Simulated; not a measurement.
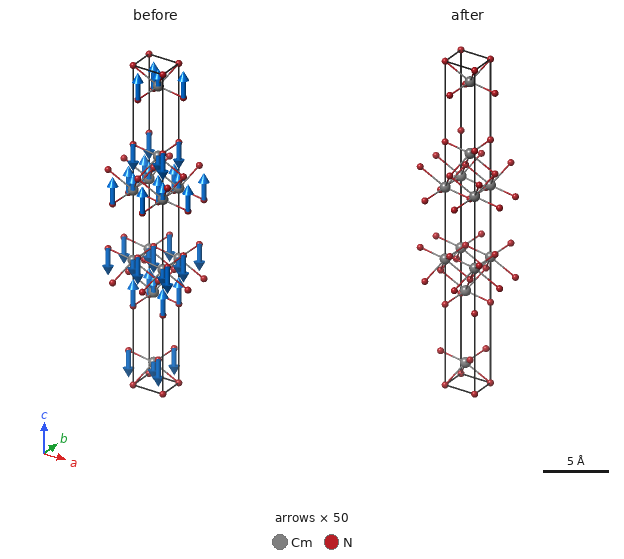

The structure of crystalline Cm2N3 (built on the Bi2Te3 type) before (left) and after (right) a relaxation, at one scale. The blue arrows give the displacements (the part carried along by the change of the cell is left out), 50 times their true length.

The picture is a ball-and-stick view of the conventional cell (3 times the calculation's cell), seen slightly off an axis. Lengths and directions refer to the drawn axes.

Case: volume × 1.040.

These are results of an electronic-structure code, DFT PBE, scalar-relativistic, plane waves, PAW, not measurements.

Input
```yaml
crystal:
  lattice:
    - [1.8010083589, 1.0398126608, 8.5801497827]
    - [-1.8010083589, 1.0398126608, 8.5801497827]
    - [0.0, -2.0796253216, 8.5801497826]
  atoms:
    - { symbol: Cm, position: [0.3903167129, 0.3903167129, 0.3903167129], spin: 6.05 }
    - { symbol: Cm, position: [0.6096832871, 0.6096832871, 0.6096832871], spin: 6.05 }
    - { symbol: "N", position: [0.0, 0.0, 0.0] }
    - { symbol: "N", position: [0.2472722576, 0.2472722576, 0.2472722576] }
    - { symbol: "N", position: [0.7527277424, 0.7527277424, 0.7527277424] }
basis:
  ecutwfc: 420
  ecutrho_ratio: 4
kpoints:
  mp_grid: { grid: [10, 10, 10] }
hamiltonian:
  xc: pbe
scf:
  occupations: { method: gaussian, width: 0.05 }
output:
  forces: true
  stress: true
  eigenvalues: true
  populations: true
magnetization:
  spin_polarized: true
relax:
  f_tol: 0.01
  max_steps: 40
  cell: { stress_tol: 0.1, fix: [volume] }
```

Question: Summarise the run.

Answer: The largest moves relative to the cell, 0.044 Å, are those of N4 and N5. N4 goes along +c. By element the largest moves are N 0.044 Å, Cm 0.028 Å. The drawn cell changes at constant volume: a = b 3.602 → 3.578 Å (−0.7 %), c 25.740 → 26.083 Å (+1.3 %). Some distances before and after: Cm1–N3 2.545 → 2.529 Å, Cm1–N5 2.210 → 2.196 Å. The space group stays R-3m (No. 166). Over 3 accepted moves (5 points after the start) the energy falls by 2.3 meV per atom. Largest force component: 0.14 eV/Å at the start, 0.0031 eV/Å at the end. Pressure: −1.98 GPa at the start and −0.12 GPa at the end. The line search rejected the trial step at point 1 of the run. The SCF was repeated once at an unchanged geometry on a basis and grid sized afresh for the cell, which shifted the energy by 0.1 meV per atom at most. The run may lie on a higher electronic state than the lowest, so the end point isn't shown to be the ground-state structure. The run took about 12 core-minutes on a shared host.
